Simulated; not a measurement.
# H on a two-dimensional sheet of HfSeS of the 1T type: a probe moved over the surface at fixed height, part 4 of 4

Aim: map the energy of H on a two-dimensional sheet of HfSeS of the 1T type (3 atoms of substrate and one adsorbate in a 1 × 1 cell) over two coordinates, and find its wells, ridges and stiffness.

DFT PBE+D3(BJ), scalar-relativistic, plane waves, PAW.

### Step 15. All points together

10 points were computed, 26 more follow by symmetry. Energies in meV, from the lowest computed point:

| position of H4 along the second surface vector, from above S2 ↓, position of H4 along the first surface vector, from above S2 → | 0/6 | 1/6 | 2/6 | 3/6 | 4/6 | 5/6 |
| --- | --- | --- | --- | --- | --- | --- |
| 5/6 | 9.1 | 5.7 | 1.8 | 1.8 | 5.7 | 9.1 |
| 4/6 | 5.1 | 1.8 | 0.0 | 1.8 | 5.1 | 6.6 |
| 3/6 | 2.6 | 1.8 | 1.8 | 2.6 | 3.4 | 3.4 |
| 2/6 | 5.1 | 5.7 | 5.1 | 3.4 | 2.4 | 3.4 |
| 1/6 | 9.1 | 9.1 | 6.6 | 3.4 | 3.4 | 6.6 |
| 0/6 | 10.6 | 9.1 | 5.1 | 2.6 | 5.1 | 9.1 |

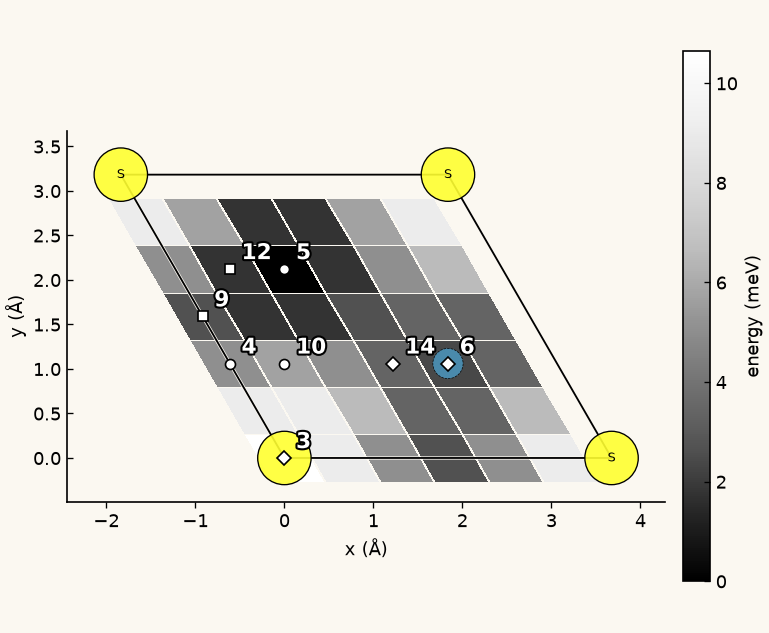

The map; numbers mark the steps of this session that print a point's run. Drawn: one coloured cell a grid point, labelled circles for the atoms of the top layer and small dashed ones for the second layer, the outline of one cell of the plane.

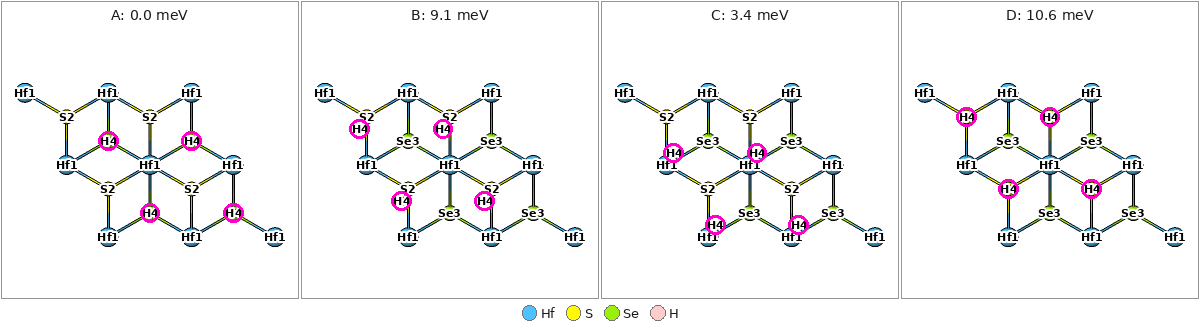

Structures on the grid, at one scale: A at (2/6, 4/6) of the map's two axes; B at (5/6, 5/6) of the map's two axes; C at (5/6, 3/6) of the map's two axes; D at (0/6, 0/6) of the map's two axes. Rings mark the moved atoms.

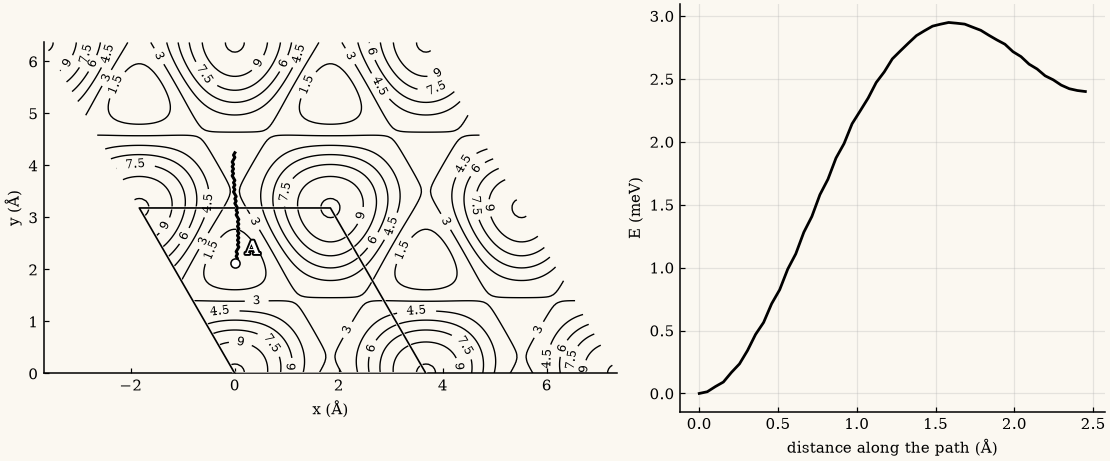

The easiest path on the interpolated surface, from A. Drawn: contour lines labelled in meV, a line along the lowest path, the outline of one cell of the 2 × 2 shown, the energy along the path at the right.

### Step 16. Outcome

What follows sums up all 4 parts.

| quantity | value |
| --- | --- |
| lowest point | a threefold hollow over a third-layer Se atom, (2/6, 4/6) of the map's two axes |
| highest computed point | (0/6, 0/6) of the map's two axes, 10.6 meV above the lowest |
| lowest point against the clean substrate (no gas reference taken off) | -13.652 eV |
| time for all points | 9.8 min on 1 thread, shared host |
| step 7, run with dr2_threshold 1.0e-14 (against step 6) | converged, 22 SCF cycles |
| step 11, run with occupations.method fermi_dirac, occupations.width 0.3 (against step 10) | +8.7 meV/atom; the gap on the mesh goes from 0.74 to 0.78 eV; the largest force goes from 0.02 to 0.09 eV/Å |
| step 13, run with chi_scale 0.3 (against step 12) | 0.0 meV/atom |

The lowest computed point is at a threefold hollow over a third-layer Se atom, (2/6, 4/6) of the map's two axes. There is a further well near a threefold hollow over a second-layer Hf atom, (4/6, 2/6) of the map's two axes (2.4 meV above the lowest at that grid point). The highest computed point, the top site over a surface S atom, (0/6, 0/6) of the map's two axes, lies 10.6 meV above the lowest. On the interpolated surface the easiest way out of the lowest well to the well at a threefold hollow over a second-layer Hf atom, (4/6, 2/6) of the map's two axes passes a barrier of about 2.9 meV. The host is rigid and the atom is kept to this plane, so wells and barriers of the map are not those of diffusion. Spin-orbit coupling is left out, which matters for the bands of Hf.

These are semilocal Kohn-Sham gaps, which aren't the measured quantity. Such gaps usually fall short of the measured ones.

Hardware used for the timed run behind this: one thread of Intel Xeon Platinum 8259CL (Skylake/Cascade Lake). The machine was shared, and the program was a development build.
